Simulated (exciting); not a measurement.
# TiO2 (Rutile): the Ti K edge from the Bethe–Salpeter equation

How far do the exchange and direct terms reshape the Ti K edge of TiO2 (Rutile)?

Method: X-ray absorption, core-level Bethe-Salpeter equation, exchange and statically screened direct term, Tamm-Dancoff, all-electron LAPW+lo PBE, in exciting sodium.

## 1. The structure

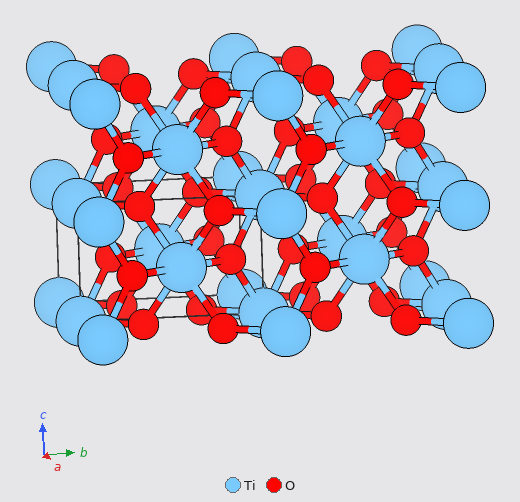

The cell as given, slightly off an axis (titanium blue, oxygen red). 2×2×2 cells are drawn. Some periodic images of atoms are drawn too.

As a file:

```cif
data_structure
_symmetry_space_group_name_H-M 'P4_2/mnm'
_symmetry_Int_Tables_number 136
_cell_length_a 4.5922
_cell_length_b 4.5922
_cell_length_c 2.9574
_cell_angle_alpha 90.000
_cell_angle_beta 90.000
_cell_angle_gamma 90.000
_cell_volume 62.37
loop_
_atom_site_label
_atom_site_type_symbol
_atom_site_symmetry_multiplicity
_atom_site_Wyckoff_symbol
_atom_site_fract_x
_atom_site_fract_y
_atom_site_fract_z
_atom_site_occupancy
Ti1 Ti 2 a 0.50000 0.50000 0.50000 1
O1 O 4 f 0.80496 0.19504 0.50000 1
```

Differences between curves are given as r.m.s. difference over r.m.s. height.

## 2. The self-consistent potential

The species files are the program's own, with muffin-tin radii set in the input.

Contents of input.xml:

```
<input>
  <title>TiO2</title>
  <structure speciespath="." autormt="false" epslat="1.0e-5">
    <crystal>
      <basevect>8.6780003079 0.0000000000 0.0000000000</basevect>
      <basevect>0.0000000000 8.6780003079 0.0000000000</basevect>
      <basevect>0.0000000000 0.0000000000 5.5886760399</basevect>
    </crystal>
    <species speciesfile="Ti.xml" rmt="2.069">
      <atom coord="0.5000000000 0.5000000000 0.5000000000"/>
      <atom coord="0.0000000000 0.0000000000 0.0000000000"/>
    </species>
    <species speciesfile="O.xml" rmt="1.500">
      <atom coord="0.8049600000 0.1950400000 0.5000000000"/>
      <atom coord="0.6950400000 0.6950400000 0.0000000000"/>
      <atom coord="0.1950400000 0.8049600000 0.5000000000"/>
      <atom coord="0.3049600000 0.3049600000 0.0000000000"/>
    </species>
  </structure>
  <groundstate do="fromscratch" xctype="GGA_PBE" ngridk="4 4 5" rgkmax="7" gmaxvr="14" nempty="8" swidth="0.001" maxscl="100" epsengy="1e-5"/>
</input>
```

Command:

```sh
OMP_NUM_THREADS=1 mpirun -n 4 exciting
```

Numbers of over 12 decimals in the logs are rounded to 6 here.

The log of the run:

```text
EXCITING SODIUM started
********************************************************************************
* Ground-state run starting from atomic densities                              *
********************************************************************************
+ Starting initialization                                                      +
[... lattice and species ...]
 Spin treatment                             :    spin-unpolarised
 Number of Bravais lattice symmetries       :      16
[...]
+ Self-consistent loop stopped                                                 +
 STATE.OUT is written
********************************************************************************
* Groundstate module stopped                                                   *
********************************************************************************
 Total time spent (seconds)                 :        72.17
- CAUTION! Warnings have been written in file WARNING.OUT !                    -
| EXCITING SODIUM stopped                                                      =
[key lines of the parts left out:]
Total energy                               :     -2009.04335972
Fermi energy                               :         0.24184788
```

It took 74 s on 4 MPI ranks of Arm Neoverse V2, shared host.

The warnings file holds hints only, no warning.

The mesh shows a gap of 1.89 eV. Core levels (Dirac, from the valence top):

```
atom  level  energy (eV)
  Ti  1s1/2      -4862.2
  Ti  2s1/2       -531.7
  Ti  2p1/2       -442.8
  Ti  2p3/2       -437.0
   O  1s1/2       -504.5
```

## 3. A richer basis for the empty states

Each species file gets more local orbitals, built from u and its energy derivative at 0.15 Ha and u at 0.9 Ha.

input.xml is that of step 2.

Contents of SPECIES.xml, added lines:

```
<lo l="L">  <!-- L = 0, 1, 2 -->
  <wf matchingOrder="0" trialEnergy="0.1500" searchE="false"/>
  <wf matchingOrder="1" trialEnergy="0.1500" searchE="false"/>
  <wf matchingOrder="0" trialEnergy="0.9000" searchE="false"/>
</lo>
```

Command:

```sh
OMP_NUM_THREADS=1 mpirun -n 4 exciting
```

The log of the run:

```text
EXCITING SODIUM started
********************************************************************************
* Ground-state run starting from atomic densities                              *
********************************************************************************
+ Starting initialization                                                      +
[... lattice and species ...]
 Spin treatment                             :    spin-unpolarised
 Number of Bravais lattice symmetries       :      16
[...]
+ Self-consistent loop stopped                                                 +
 STATE.OUT is written
********************************************************************************
* Groundstate module stopped                                                   *
********************************************************************************
 Total time spent (seconds)                 :        79.56
- CAUTION! Warnings have been written in file WARNING.OUT !                    -
| EXCITING SODIUM stopped                                                      =
[key lines of the parts left out:]
Total energy                               :     -2009.04595958
Fermi energy                               :         0.24260203
```

Run time: 81 s. Hardware: 4 MPI ranks.

Against the first ground state the total energy moves by -12 meV an atom and the gap by 0.00 eV.

## 4. Screening, kernels and BSE for Ti atom 1

The absorber has 4 O at 1.95 Å and 2 O at 1.98 Å (octahedral, site symmetry mmm).

input.xml: that of step 3 with these lines changed.

```diff
@@ -19,3 +19,20 @@
   </structure>
-  <groundstate do="fromscratch" xctype="GGA_PBE" ngridk="4 4 5" rgkmax="7" gmaxvr="14" nempty="8" swidth="0.001" maxscl="100" epsengy="1e-5"/>
+  <groundstate do="skip" xctype="GGA_PBE" ngridk="4 4 5" rgkmax="7" gmaxvr="14" nempty="8" swidth="0.001" maxscl="100" epsengy="1e-5"/>
+  <xs xstype="BSE" ngridk="3 3 5" ngridq="3 3 5" vkloff="0.097 0.273 0.493" rgkmax="7" nempty="37" gqmax="3" lmaxapwwf="5" lmaxemat="2" broad="0.01727" tevout="true">
+    <energywindow intv="178.311 179.928" points="439"/>
+    <screening screentype="full" nempty="58"/>
+    <BSE xas="true" xasspecies="1" xasatom="1" xasedge="K" bsetype="singlet" nstlxas="1 33"/>
+    <qpointset>
+      <qpoint>0 0 0</qpoint>
+    </qpointset>
+    <plan>
+      <doonly task="xsgeneigvec"/>
+      <doonly task="writepmatxs"/>
+      <doonly task="scrgeneigvec"/>
+      <doonly task="scrwritepmat"/>
+      <doonly task="screen"/>
+      <doonly task="scrcoulint"/>
+      <doonly task="exccoulint"/>
+    </plan>
+  </xs>
 </input>
```

Contents of input.xml for the last start (plan only):

```
  <plan>
    <doonly task="bse"/>
  </plan>
```

Command:

```sh
OMP_NUM_THREADS=1 mpirun -n 4 exciting
OMP_NUM_THREADS=4 exciting
```

The log of the run:

```text
| EXCITING SODIUM started for task xsgeneigvec ( 301)                          =
One-shot GS runs for BSE calculations
One-shot GS runs for k+qmt/2 grids
Info(xsgeneigvec): Generating eigenvectors for Q-point      1
Info(xsgeneigvec): Generation of eigenvectors finished
| EXCITING SODIUM started for task writepmatxs ( 320)                          =
Info(writepmatxs): Momentum matrix elements finished
| EXCITING SODIUM started for task scrgeneigvec ( 401)                         =
One-shot GS runs for BSE calculations
One-shot GS runs for k+qmt/2 grids
[...]
Info(setup_bse_block): Setting up RR part of hamiltonian
Info(setup_bse_block): Singlet spin state
Info(bse): Diagonalizing RR Hamiltonian (TDA)
Info(bse): Invoking Lapack routine ZHEEVR
      2970 eigen solutions found in the interval:
         i1=       1 i2=    2970
Info(bse): Writing excition energies and oscillator strengths to text file.
Info(makespectrum_dist): Making spectrum using formula for coupling with time reversed AR basis.
Info(makespectrum_dist): Using formalism for vanishing momentum transfer.
Info(writederived): Writing quantities derived from the macroscopic dielectric function.
Info(bselauncher): Spectrum finished for iqmt=  1
Info(bselauncher): All done for BSE type singlet
```

Elapsed: 12 min, on 4 MPI ranks.

Wall time by task: xsgeneigvec 13 s, writepmatxs 6.7 s, scrgeneigvec 13 s, scrwritepmat 4.4 s, screen 2.1 min, scrcoulint 3.2 min, exccoulint 5.9 min, bse 12 s.

The Ti K spectrum of Ti atom 1 (energy from the Kohn–Sham onset, core level to the lowest empty state found on the meshes used, 4864.09 eV; the ground-state mesh sets it, and the shifted mesh has its lowest transition 0.09 eV above it; Im ε scaled to the maximum of the singlet run; cut below the end of the band set):

| E (eV) | isotropic | ε ⊥ c | ε ∥ c |
| --- | --- | --- | --- |
| -1.0 | 0.02 | 0.02 | 0.02 |
| 0.0 | 0.07 | 0.07 | 0.09 |
| 1.0 | 0.07 | 0.06 | 0.08 |
| 2.0 | 0.04 | 0.04 | 0.04 |
| 3.0 | 0.08 | 0.07 | 0.12 |
| 4.0 | 0.07 | 0.07 | 0.09 |
| 5.0 | 0.04 | 0.04 | 0.04 |
| 6.0 | 0.04 | 0.04 | 0.03 |
| 7.0 | 0.06 | 0.08 | 0.04 |
| 8.0 | 0.12 | 0.14 | 0.09 |
| 9.0 | 0.27 | 0.34 | 0.12 |
| 10.0 | 0.32 | 0.39 | 0.19 |
| 11.0 | 0.26 | 0.30 | 0.20 |
| 12.0 | 0.37 | 0.40 | 0.33 |
| 13.0 | 0.40 | 0.43 | 0.35 |
| 14.0 | 0.41 | 0.43 | 0.39 |
| 15.0 | 0.75 | 0.80 | 0.65 |
| 16.0 | 0.92 | 1.04 | 0.68 |
| 17.0 | 0.70 | 0.71 | 0.68 |
| 18.0 | 0.69 | 0.61 | 0.84 |
| 19.0 | 0.74 | 0.58 | 1.05 |
| 20.0 | 0.90 | 0.86 | 0.96 |
| 21.0 | 0.86 | 0.80 | 0.96 |
| 22.0 | 0.73 | 0.75 | 0.69 |
| 23.0 | 0.75 | 0.83 | 0.59 |
| 24.0 | 0.63 | 0.68 | 0.52 |

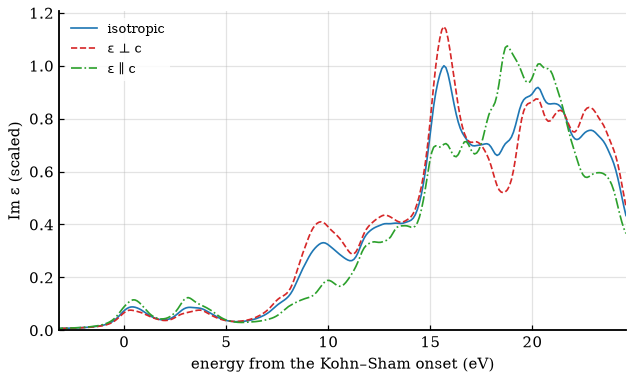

The Ti K edge of Ti atom 1.

Maxima (height): 0.4 eV (0.09), 3.2 eV (0.09), 9.7 eV (0.33), 15.7 eV (1.00), 20.3 eV (0.92) and 22.9 eV (0.76).

The Hamiltonian has 2970 rows. The lowest groups of eigenvalues and the brightest ones, on the scale above (the program counts from the shifted mesh's onset, 0.09 eV higher). Core spinors bring spin-forbidden partners, so dark means forbidden by spin or by symmetry, and the shifted mesh splits states that symmetry would keep together:

| energy (eV) | states within 10 meV | relative strength |
| --- | --- | --- |
| -3.669 | 2 | dark |
| -3.489 | 2 | dark |
| -3.423 | 2 | dark |
| -1.547 | 2 | dark |
| -1.150 | 2 | dark |
| -0.253 | 2 | dark |
| 0.237 | 6 | 0.056 |
| 15.645 | 2 | 0.64 |
| 15.657 | 2 | 0.76 |
| 17.927 | 6 | 0.63 |
| 19.806 | 2 | 0.62 |
| 20.273 | 6 | 1.00 |
| 22.575 | 2 | 0.94 |
| 22.850 | 4 | 0.63 |

## 5. Independent particles

input.xml: that of step 4 with these lines changed.

```diff
@@ -23,3 +23,3 @@
     <screening screentype="full" nempty="58"/>
-    <BSE xas="true" xasspecies="1" xasatom="1" xasedge="K" bsetype="singlet" nstlxas="1 33"/>
+    <BSE xas="true" xasspecies="1" xasatom="1" xasedge="K" bsetype="IP" nstlxas="1 33"/>
     <qpointset>
@@ -28,9 +28,3 @@
     <plan>
-      <doonly task="xsgeneigvec"/>
-      <doonly task="writepmatxs"/>
-      <doonly task="scrgeneigvec"/>
-      <doonly task="scrwritepmat"/>
-      <doonly task="screen"/>
-      <doonly task="scrcoulint"/>
-      <doonly task="exccoulint"/>
+      <doonly task="bse"/>
     </plan>
```

Command:

```sh
OMP_NUM_THREADS=4 exciting
```

The log of the run:

```text
| EXCITING SODIUM started for task bse ( 445)                                  =
Info(bselauncher): Init time:    0.483040
Info(bselauncher): Setting up and diagonalizing BSE Hamiltonian.
Info(bselauncher): Using momentum transfer vectors from list :   1 to  1
Info(bselauncher): Distributing qmt-points over   1 processes.
Info(bselauncher): BSE type: IP
Info(bselauncher): Momentum transfer list index: iqmt=  1
Info(bselauncher): Momentum transfer: vqmtl=   0.000   0.000   0.000
Info(bse): Inspecting occupations...
Info(setranges_modxs): Number of non-reduced k-points:       45
[...]
highest unoccupied state:  57
  Opening gap with a scissor of:      0.000/H      0.000/eV
Info(select_transitions): Number of participating transitions:    2970
Info(bse): Selecting transitions...
Info(bse):bsegap (eV):  4864.175982
Info(bse): IP requested, nothing much to do
Info(bse): Writing excition energies and oscillator strengths to text file.
Info(makespectrum_dist): Making spectrum using formula for coupling with time reversed AR basis.
Info(makespectrum_dist): Using formalism for vanishing momentum transfer.
Info(writederived): Writing quantities derived from the macroscopic dielectric function.
Info(bselauncher): Spectrum finished for iqmt=  1
Info(bselauncher): All done for BSE type IP
```

It took 1.5 s on 4 threads.

Maxima (height): 10.5 eV (0.28), 13.6 eV (0.36), 16.3 eV (0.91), 21.6 eV (0.96) and 23.8 eV (0.87); 2 lower ones aren't listed. The spectrum differs from the singlet run by 22 % r.m.s. Moving the earlier curve by +0.8 eV leaves 9 %. The highest maximum lies at 21.6 eV (0.96), against 15.7 eV (1.00).

## 6. Exchange alone

input.xml: that of step 5 with these lines changed.

```diff
@@ -23,3 +23,3 @@
     <screening screentype="full" nempty="58"/>
-    <BSE xas="true" xasspecies="1" xasatom="1" xasedge="K" bsetype="IP" nstlxas="1 33"/>
+    <BSE xas="true" xasspecies="1" xasatom="1" xasedge="K" bsetype="RPA" nstlxas="1 33"/>
     <qpointset>
```

Command:

```sh
OMP_NUM_THREADS=4 exciting
```

The log of the run:

```text
| EXCITING SODIUM started for task bse ( 445)                                  =
Info(bselauncher): Init time:    0.482359
Info(bselauncher): Setting up and diagonalizing BSE Hamiltonian.
Info(bselauncher): Using momentum transfer vectors from list :   1 to  1
Info(bselauncher): Distributing qmt-points over   1 processes.
Info(bselauncher): BSE type: RPA
Info(bselauncher): Momentum transfer list index: iqmt=  1
Info(bselauncher): Momentum transfer: vqmtl=   0.000   0.000   0.000
Info(bse): Inspecting occupations...
Info(setranges_modxs): Number of non-reduced k-points:       45
[...]
Info(setup_bse_block): Setting up RR part of hamiltonian
Info(setup_bse_block): Using RPA approximation
Info(bse): Diagonalizing RR Hamiltonian (TDA)
Info(bse): Invoking Lapack routine ZHEEVR
      2970 eigen solutions found in the interval:
         i1=       1 i2=    2970
Info(bse): Writing excition energies and oscillator strengths to text file.
Info(makespectrum_dist): Making spectrum using formula for coupling with time reversed AR basis.
Info(makespectrum_dist): Using formalism for vanishing momentum transfer.
Info(writederived): Writing quantities derived from the macroscopic dielectric function.
Info(bselauncher): Spectrum finished for iqmt=  1
Info(bselauncher): All done for BSE type RPA
```

Run time: 12 s. Hardware: 4 threads.

Maxima (height): 10.5 eV (0.28), 13.6 eV (0.36), 16.3 eV (0.91), 21.6 eV (0.96) and 23.8 eV (0.87); 2 lower ones aren't listed. The spectrum is that of the independent-particle run within 1 %.

## 7. Direct term alone

input.xml: that of step 6 with these lines changed.

```diff
@@ -23,3 +23,3 @@
     <screening screentype="full" nempty="58"/>
-    <BSE xas="true" xasspecies="1" xasatom="1" xasedge="K" bsetype="RPA" nstlxas="1 33"/>
+    <BSE xas="true" xasspecies="1" xasatom="1" xasedge="K" bsetype="triplet" nstlxas="1 33"/>
     <qpointset>
```

Command:

```sh
OMP_NUM_THREADS=4 exciting
```

The log of the run:

```text
| EXCITING SODIUM started for task bse ( 445)                                  =
Info(bselauncher): Init time:    0.482581
Info(bselauncher): Setting up and diagonalizing BSE Hamiltonian.
Info(bselauncher): Using momentum transfer vectors from list :   1 to  1
Info(bselauncher): Distributing qmt-points over   1 processes.
Info(bselauncher): BSE type: triplet
Info(bselauncher): Momentum transfer list index: iqmt=  1
Info(bselauncher): Momentum transfer: vqmtl=   0.000   0.000   0.000
Info(bse): Inspecting occupations...
[...]
Info(setup_bse_block): Setting up RR part of hamiltonian
Info(setup_bse_block): Triplet spin state
Info(bse): Diagonalizing RR Hamiltonian (TDA)
Info(bse): Invoking Lapack routine ZHEEVR
      2970 eigen solutions found in the interval:
         i1=       1 i2=    2970
Info(bse): Writing excition energies and oscillator strengths to text file.
Info(makespectrum_dist): Making spectrum using formula for coupling with time reversed AR basis.
Info(makespectrum_dist): Using formalism for vanishing momentum transfer.
Info(writederived): Writing quantities derived from the macroscopic dielectric function.
Info(bselauncher): Spectrum finished for iqmt=  1
Info(bselauncher): All done for BSE type triplet
```

The job ended after 12 s (4 threads).

Maxima (height): 0.4 eV (0.09), 9.7 eV (0.33), 15.7 eV (1.00), 20.3 eV (0.92) and 22.9 eV (0.76); 1 lower ones aren't listed. The spectrum is that of the singlet run within 1 %.

[end of part 1 of 2]

[Banner, clock and machine lines of the logs are left out without a mark of their own.]

[Logs are printed without paths, hosts, clocks, repeated set-up lines and the standing remarks that a program may print on its own settings, such as how far it seeks lower states.]

[Hosts, paths, dates, database ids (printed as entryN), source tags and the programs' standing remarks are cut or masked in the printed files.]
